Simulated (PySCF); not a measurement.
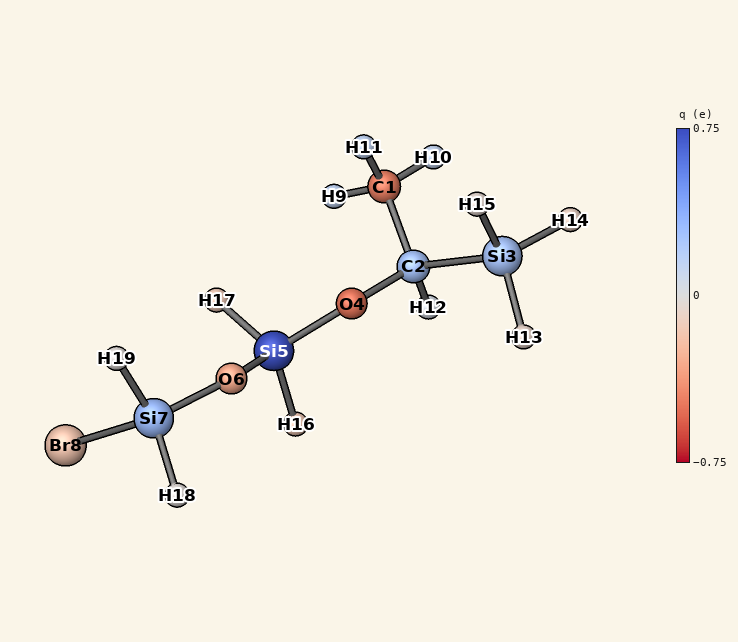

Atoms are coloured by their ESP-fitted charges. The computed structure is the end point of a GFN2-xTB optimisation. No frequency run is at hand to confirm it as a minimum. Properties computed with PBE0/pcSseg-1, gas phase (PySCF 2.14.0).

Give the ESP-fitted charges atom by atom.

```json
{"atom": "C1", "value (e)": "−0.46"}
{"atom": "C2", "value (e)": "0.26"}
{"atom": "Si3", "value (e)": "0.25"}
{"atom": "O4", "value (e)": "−0.49"}
{"atom": "Si5", "value (e)": "0.72"}
{"atom": "O6", "value (e)": "−0.30"}
{"atom": "Si7", "value (e)": "0.30"}
{"atom": "Br8", "value (e)": "−0.17"}
{"atom": "H9", "value (e)": "0.14"}
{"atom": "H10", "value (e)": "0.12"}
{"atom": "H11", "value (e)": "0.14"}
{"atom": "H12", "value (e)": "0.04"}
{"atom": "H13", "value (e)": "−0.07"}
{"atom": "H14", "value (e)": "−0.09"}
{"atom": "H15", "value (e)": "−0.05"}
{"atom": "H16", "value (e)": "−0.15"}
{"atom": "H17", "value (e)": "−0.14"}
{"atom": "H18", "value (e)": "−0.02"}
{"atom": "H19", "value (e)": "−0.02"}
```

The geometry is semi-empirical. Around Br, Si such bond lengths and angles can be off by a tenth of an ångström or more and by several degrees, and values that hang on the shape move with them.

The PBE0/pcSseg-1 NMR shielding run behind this (19 atoms in its input) needed 1.9 min on one thread of Arm Neoverse N1, with a peak memory of 1.1 GiB. The host was shared, so the time is rough.
